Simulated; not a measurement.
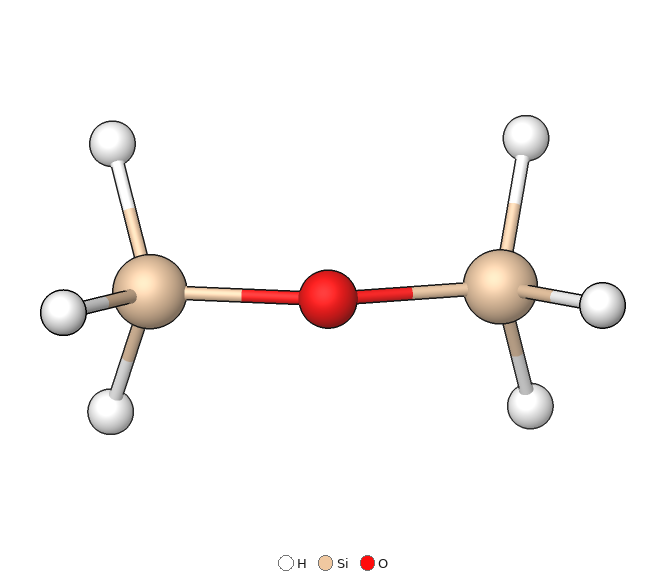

The picture shows a molecular structure as a ball-and-stick model. Every bond is drawn as one stick, whatever its order.

Describe the molecule.

Formula H₆OSi₂. Coordination: 2 Si tetrahedral; 1 O bent.

The parts below concern this one geometry. Atoms keep their numbers from picture to picture. The geometry was computed by an optimisation with PBE0-D4/def2-TZVP.

### Dipole moment

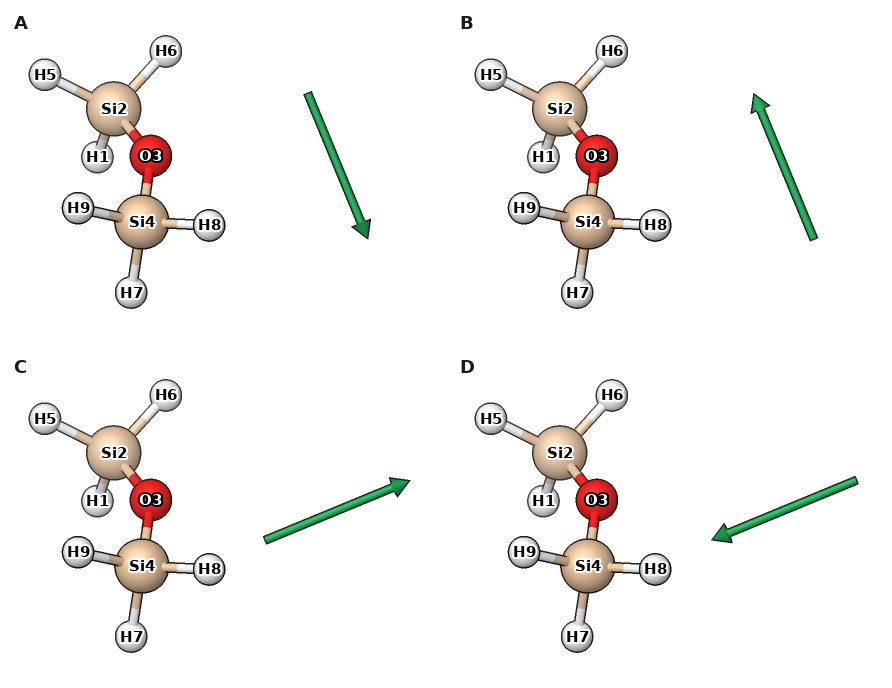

The same molecule four times, each with an arrow. Level of theory: RKS PBE0-D4/def2-TZVP.

Question: Which arrow points along the dipole moment, from the negative to the positive end?

Answer: D. The dipole moment is 0.28 D; it points from the side of H6, H8 to the side of H1, H5, H7, H9 (the outermost atoms at the two ends).

### Vibrations

Harmonic vibrations computed with RKS PBE0-D4/def2-TZVP at a stationary point of the same level.

Question: List the wavenumbers.

Answer: 21 modes: 26, 55, 92, 602, 708, 717, 746, 750, 953, 953, 954, 956, 959, 1010, 1135, 2218, 2220, 2224, 2227, 2242, 2246 cm⁻¹.

### Charges

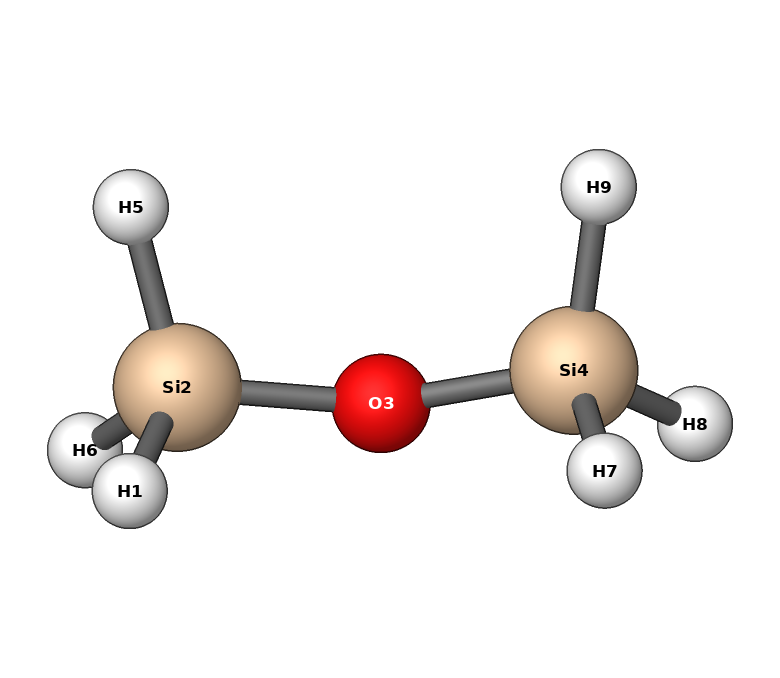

The questions are on Mulliken charges. Level of theory: RKS PBE0-D4/def2-TZVP.

List the Mulliken charges.

```tsv
atom	value (e)
H1	−0.03
Si2	0.28
O3	−0.37
Si4	0.28
H5	−0.03
H6	−0.03
H7	−0.03
H8	−0.03
H9	−0.03
```

Mulliken values depend strongly on the basis set and can even reverse the polarity of a bond.

Wall time of the runs with 9 atoms in the input: PBE0-D4/def2-TZVP relaxation, 18 s; PBE0-D4/def2-TZVP vibrational analysis, 36 s. They ran on 4 threads of AMD EPYC 7R13. Launch command: `dft run in.yaml --threads 4 --pin off --events-out ev --progress --plain --max-ram 46080MiB --backend cpu`. This isn't a like-for-like benchmark. The hosts were shared, and the program was a development build.
